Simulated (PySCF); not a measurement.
## Electronic structure of C5H4F (SMILES [CH2]C1=C(F)C1=C) (doublet) in real space

Input file:

```
{"job": {"kind": "epr", "basis": "pcH-1"}, "charge": 0, "multiplicity": 2}
C     -1.914788    -0.461737     0.058294
C     -0.733087     0.156724     0.008567
C      0.039277     1.309764    -0.056219
F      0.074989     2.628631    -0.110887
C      0.743988     0.112776    -0.022179
C      1.886904    -0.576449    -0.020095
H     -1.979081    -1.533942     0.104951
H     -2.834656     0.097066     0.053757
H      1.885892    -1.650582     0.024831
H      2.839445    -0.077597    -0.063548
```

Run with:

```sh
OMP_NUM_THREADS=1 python probes_run.py task.json out
```

Geometry: GFN2-xTB.

These are results of PySCF 2.14.0, density-fitted response routines, UKS B3LYP, pcH-1 on C F H, non-relativistic, mean-field spin-orbit, GIAO, not measurements.

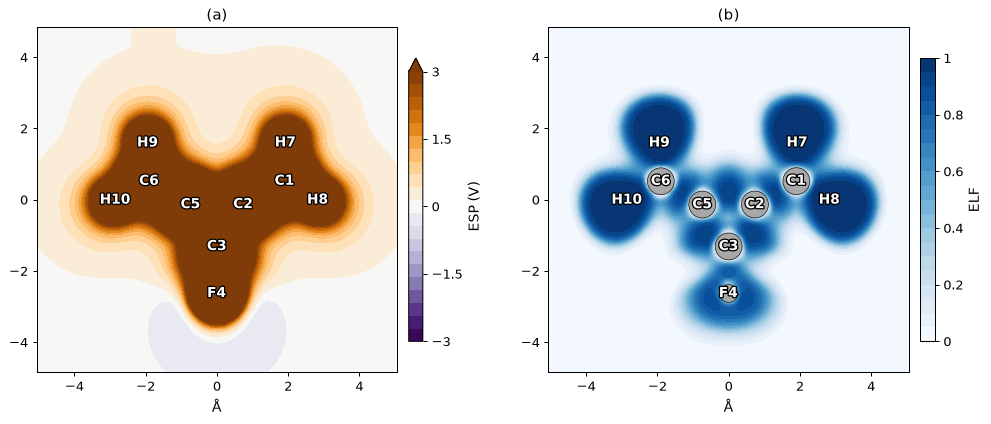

Figure 1. (a) electrostatic potential; (b) ELF on the molecular plane. Grey discs cover the atomic cores in the ELF map.

> Read the bonding off the picture.

Atoms in the plane: C, F and H. C–F (1.32 Å): the ELF peaks at about 0.85 between the atoms, as expected for a shared but strongly polarised pair. C–C (1.33 Å): the ELF peaks at about 0.95 between the atoms; a short, multiple covalent bond. C–H (1.08 Å): the ELF climbs to about 1 towards the hydrogen, as it does in any bond to H (an ordinary covalent bond to hydrogen). C–C (1.39 Å): the ELF peaks at about 0.85 between the atoms: a covalent bond. C–C (1.48 Å): the ELF peaks at about 0.85 between the atoms, as expected for a shared electron pair. The ELF also peaks beside F4, away from the bonds: non-bonding electrons, paired or unpaired. In this plane, outside the dense part of the molecule, the potential is most negative (−0.4 V) near F4.

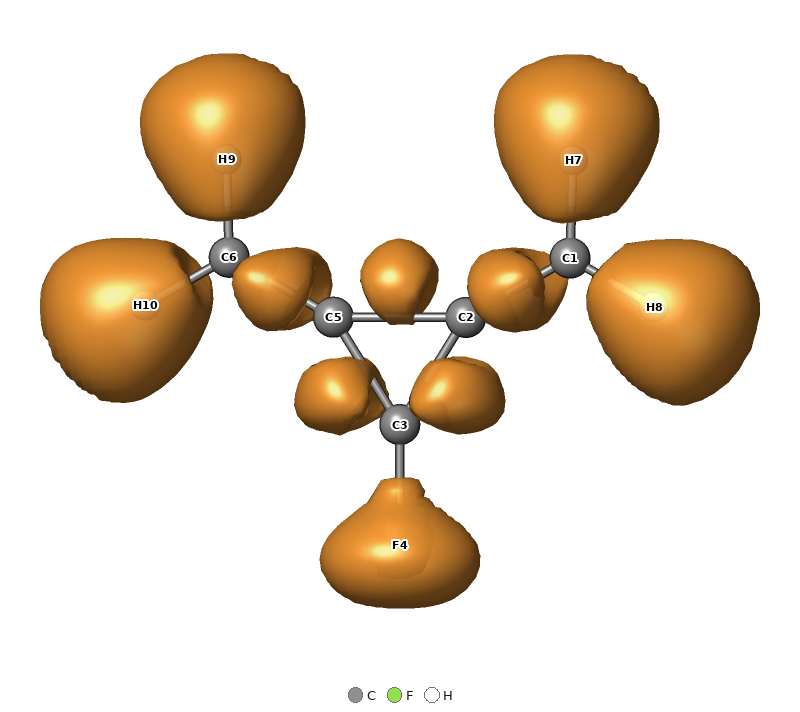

Figure 2. Isosurface of the ELF at 0.75 (orange), seen at a tilt. Only the valence region is drawn (cores and ρ < 0.01 e/Å³ removed).

> Describe the localisation domains.

At this value the surface marks out five regions between bonded C–C atoms (shared pairs), four regions around hydrogen nuclei and one region on F in which the atom's valence shell and bonds are merged.

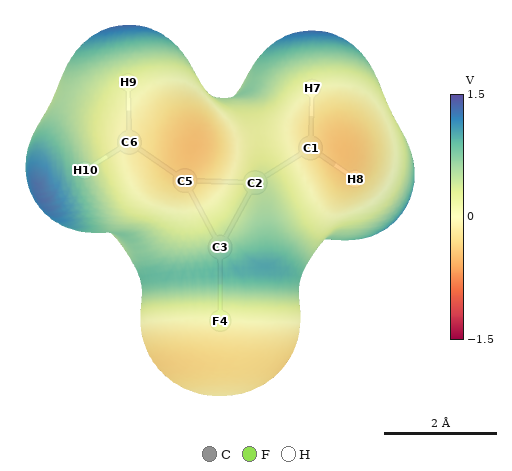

Figure 3. The electrostatic potential painted on the density surface at 0.004 e/bohr³, seen at a tilt; red is negative and blue positive.

> Where is the surface potential most negative and most positive?

The most negative region (about −0.5 V) lies over the π face of C1 and C6, the most positive (about +1.3 V) over H7, H8, H9 and H10.

The PySCF run behind this (10 atoms in its input) took 35 s of wall time on one thread of Arm Neoverse N1, with a peak memory of 0.63 GiB. The host was shared with other jobs.
